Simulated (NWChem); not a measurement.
**Single-point calculation, with input and output: SiH3OF**

SiH3OF, computed with B3LYP/def2-TZVP, RKS, dispersion D3(0) (NWChem 7.3.0).

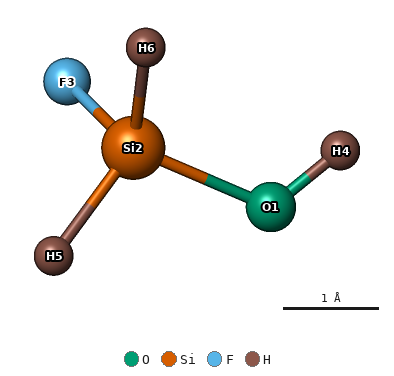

**Figure 1.** The input geometry (ball-and-stick view, seen at a tilt; atoms are numbered from 1 in the order of the input). Bond lengths as drawn: F–Si 1.60 Å, H–O 0.96 Å, H–Si 1.47 to 1.48 Å and O–Si 1.63 Å.

### The input
```
start sp
title "FH3OSi energy"
memory total 2200 mb

geometry units bohr noautosym nocenter noautoz
   O  -0.88121709  8.09758983 -9.03483729
   Si  0.18271762  6.69837991 -6.50627036
   F  -1.97064420  6.48433063 -4.40506498
   H  -1.21382778  9.87631344 -8.98305880
   H   0.90321350  4.12111473 -7.28032107
   H   2.26963666  8.14460621 -5.32596632
end

basis spherical bse
   * library def2-TZVP
end

dft
   xc b3lyp
   disp vdw 3
   grid fine
   convergence energy 1e-08
   iterations 100
   mulliken
   print low
end

task dft
```

Machine: 1 thread of Intel Xeon (Granite Rapids), 16 GiB of memory available, shared host.

Command:
```bash
nwchem sp.nw > sp.out
```

### Output
```
Northwest Computational Chemistry Package (NWChem) 7.3.0
             --------------------------------------------------------

           Job information
           ---------------

    nwchem branch   = 7.3.0
    use scalapack   = T
    input           = sp.nw
    prefix          = sp.
    data base       = ./sp.db
    status          = startup
    nproc           =        1

           Memory information
           ------------------

    heap     =     72089594 doubles =      550.0 Mbytes
    stack    =     72089599 doubles =      550.0 Mbytes
    global   =    144179200 doubles =     1100.0 Mbytes (distinct from heap & stack)
    total    =    288358393 doubles =     2200.0 Mbytes
    verify   = yes
    hardfail = no

           Directory information
           ---------------------

  0 permanent = .
  0 scratch   = .

                                NWChem Input Module
                                -------------------

                                   FH3OSi energy
                                   -------------

                             Geometry "geometry" -> ""
                             -------------------------

 Output coordinates in a.u. (scale by  1.000000000 to convert to a.u.)

  No.       Tag          Charge          X              Y              Z
 ---- ---------------- ---------- -------------- -------------- --------------
    1 O                    8.0000    -0.88121709     8.09758983    -9.03483729
    2 Si                  14.0000     0.18271762     6.69837991    -6.50627036
    3 F                    9.0000    -1.97064420     6.48433063    -4.40506498
    4 H                    1.0000    -1.21382778     9.87631344    -8.98305880
    5 H                    1.0000     0.90321350     4.12111473    -7.28032107
    6 H                    1.0000     2.26963666     8.14460621    -5.32596632

      Atomic Mass
      -----------

      O                 15.994910
      Si                27.976930
      F                 18.998400
      H                  1.007825

 Effective nuclear repulsion energy (a.u.)     119.5283155820

            Nuclear Dipole moment (a.u.)
            ----------------------------
        X                 Y               Z
 ---------------- ---------------- ----------------
   -20.2684654600   239.0590474300  -224.6014143700

            XYZ format geometry
            -------------------
     6
 geometry
 O                    -0.46632004     4.28506031    -4.78103034
 Si                    0.09669001     3.54463025    -3.44297025
 F                    -1.04282008     3.43136024    -2.33106017
 H                    -0.64233005     5.22632038    -4.75363034
 H                     0.47796004     2.18080016    -3.85258028
 H                     1.20104008     4.30994031    -2.81838021

 ==============================================================================
                                internuclear distances
 ------------------------------------------------------------------------------
       center one      |      center two      | atomic units |       a.u.
 ------------------------------------------------------------------------------
    2 Si               |   1 O                |     3.07951  |     3.07951
    3 F                |   2 Si               |     3.01626  |     3.01626
    4 H                |   1 O                |     1.81030  |     1.81030
    5 H                |   2 Si               |     2.78578  |     2.78578
    6 H                |   2 Si               |     2.79999  |     2.79999
 ------------------------------------------------------------------------------
                         number of included internuclear distances:          5
 ==============================================================================

 ==============================================================================
                                 internuclear angles
 ------------------------------------------------------------------------------
        center 1       |       center 2       |       center 3       |  degrees
 ------------------------------------------------------------------------------
    2 Si               |   1 O                |   4 H                |   119.11
    1 O                |   2 Si               |   3 F                |   110.95
    1 O                |   2 Si               |   5 H                |   106.35
    1 O                |   2 Si               |   6 H                |   111.65
    3 F                |   2 Si               |   5 H                |   108.21
    3 F                |   2 Si               |   6 H                |   105.97
    5 H                |   2 Si               |   6 H                |   113.72
 ------------------------------------------------------------------------------
                            number of included internuclear angles:          7
 ==============================================================================

 Summary of "ao basis" -> "" (spherical)
 ------------------------------------------------------------------------------
       Tag                 Description            Shells   Functions and Types
 ---------------- ------------------------------  ------  ---------------------
 *                         def2-TZVP                  on all atoms

                                 NWChem DFT Module
                                 -----------------

                                   FH3OSi energy

                      Basis "ao basis" -> "ao basis" (spherical)
                      -----
  [basis functions not shown]

 Summary of "ao basis" -> "ao basis" (spherical)
 ------------------------------------------------------------------------------
       Tag                 Description            Shells   Functions and Types
 ---------------- ------------------------------  ------  ---------------------
 O                         def2-TZVP                11       31   5s3p2d1f
 Si                        def2-TZVP                13       37   5s5p2d1f
 F                         def2-TZVP                11       31   5s3p2d1f
 H                         def2-TZVP                 4        6   3s1p

  Caching 1-el integrals
   Time after variat. SCF:      0.4

     ---------------------------------------------
      Total Density - Mulliken Population Analysis
     ---------------------------------------------

    Atom       Charge   Shell Charges
 -----------   ------   -------------------------------------------------------
    1 O    8     8.83   0.79  1.18  0.59  0.94  0.24  2.03  2.20  0.84  0.00  0.01  0.00
    2 Si  14    12.99   2.00  0.59  1.39  0.80  0.37  4.10  1.73  0.47  0.89  0.23  0.19  0.15  0.07
    3 F    9     9.51   0.77  1.20  0.61  1.01  0.30  2.37  2.36  0.87  0.00  0.01  0.00
    4 H    1     0.54   0.20  0.25  0.06  0.04
    5 H    1     1.06   0.23  0.54  0.28  0.01
    6 H    1     1.07   0.23  0.54  0.29  0.01
   Time prior to 1st pass:      0.4

           Memory utilization after 1st SCF pass:
           Heap Space remaining (MW):       37.00            37003562
          Stack Space remaining (MW):       72.09            72088812

   convergence    iter        energy       DeltaE   RMS-Dens  Diis-err    time
 ---------------- ----- ----------------- --------- --------- ---------  ------
 d= 0,ls=0.0,diis     1   -466.5078376104 -5.86D+02  7.12D-03  1.04D+00     2.2
 d= 0,ls=0.0,diis     2   -466.4561861220  5.17D-02  4.12D-03  1.65D+00     4.1
 d= 0,ls=0.0,diis     3   -466.5873272007 -1.31D-01  6.95D-04  5.96D-02     5.8
 d= 0,ls=0.0,diis     4   -466.5914417276 -4.11D-03  2.00D-04  1.36D-03     7.5
 d= 0,ls=0.0,diis     5   -466.5915555870 -1.14D-04  5.53D-05  2.83D-04     9.2
  Resetting Diis
 d= 0,ls=0.0,diis     6   -466.5915767633 -2.12D-05  1.68D-05  2.49D-05    10.9
 d= 0,ls=0.0,diis     7   -466.5915786788 -1.92D-06  4.34D-06  3.92D-07    12.7
 d= 0,ls=0.0,diis     8   -466.5915786786  2.13D-10  2.25D-06  3.80D-07    14.5

         Total DFT energy =     -466.591578678562
      One electron energy =     -884.276489651265
           Coulomb energy =      339.412232371924
    Exchange-Corr. energy =      -41.253227296338
 Nuclear repulsion energy =      119.528315582009

    Dispersion correction =       -0.002409684892

 Numeric. integr. density =       34.000000387681

     Total iterative time =     14.1s

     ---------------------------------------------
      Total Density - Mulliken Population Analysis
     ---------------------------------------------

    Atom       Charge   Shell Charges
 -----------   ------   -------------------------------------------------------
    1 O    8     8.51   0.79  1.18  0.58  0.91  0.27  1.94  1.92  0.90  0.00  0.02  0.00
    2 Si  14    13.34   2.00  0.57  1.40  0.85  0.27  4.13  1.68  0.62  1.00  0.19  0.29  0.25  0.10
    3 F    9     9.32   0.77  1.20  0.61  0.97  0.35  2.30  2.13  0.98  0.00  0.01  0.00
    4 H    1     0.68   0.26  0.33  0.04  0.05
    5 H    1     1.07   0.26  0.54  0.27  0.01
    6 H    1     1.08   0.26  0.54  0.28  0.01

     -------------------------------------------
      Total Density - Lowdin Population Analysis
     -------------------------------------------

    Atom       Charge   Shell Charges
 -----------   ------   -------------------------------------------------------
    1 O    8     8.11   0.87  1.09  0.53  0.58  0.31  1.78  1.91  1.02  0.00  0.03  0.00
    2 Si  14    13.95   2.00  0.83  1.09  0.49  0.31  3.85  1.87  0.69  0.99  0.45  0.32  0.72  0.35
    3 F    9     9.00   0.86  1.10  0.60  0.71  0.39  2.15  2.14  1.04  0.00  0.01  0.00
    4 H    1     0.82   0.25  0.31  0.11  0.16
    5 H    1     1.05   0.25  0.48  0.30  0.02
    6 H    1     1.06   0.25  0.48  0.31  0.02

 Task  times  cpu:       14.4s     wall:       14.4s
 Total times  cpu:       14.5s     wall:       14.5s
```

### Summary

| quantity | value |
| --- | --- |
| outcome | converged |
| total energy | −466.591579 hartree |
| dispersion energy | −0.002410 hartree |
| wall time | 15 s |
| peak memory | 0.12 GiB |
